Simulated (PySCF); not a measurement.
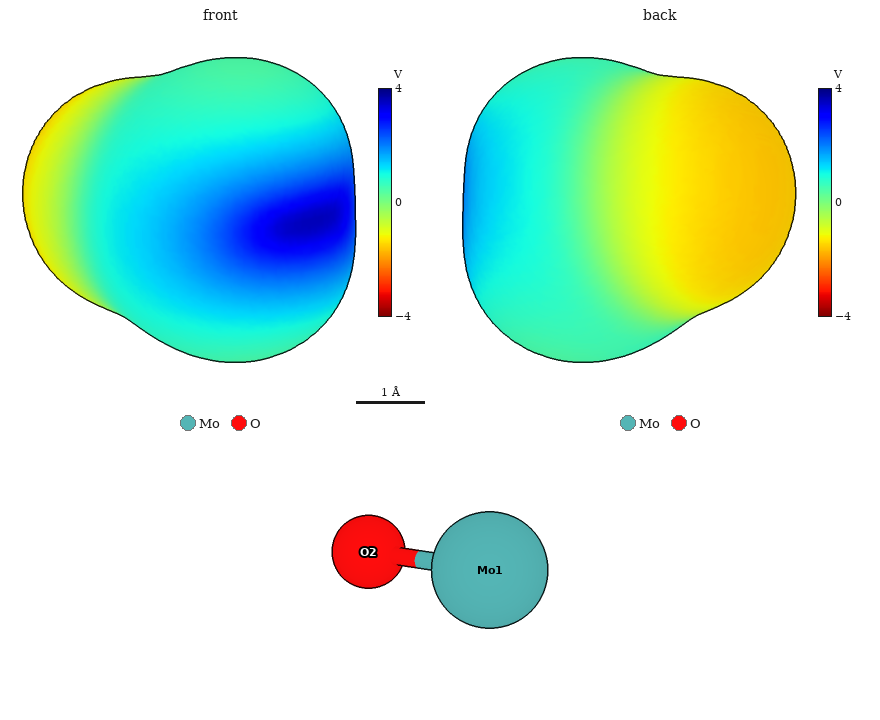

*MoO (quintet). The electrostatic potential painted on the density surface at 0.002 e/bohr³, seen from the front and from behind; the colour scale runs from red (negative) to blue (positive). The bare structure is drawn below in the same view.*

Core potentials replace the inner electrons of Mo.

These are results of PySCF, PBE0/def2-TZVPP, non-relativistic Hamiltonian with scalar-relativistic core potentials where named, at a bond length of 1.683 Å, not measurements.

Describe the electrostatic potential map.

Answer. The most negative region (about −1.6 V) lies over O2, the most positive (about +3.5 V) over Mo1. O2 is a likely acceptor of a hydrogen bond.
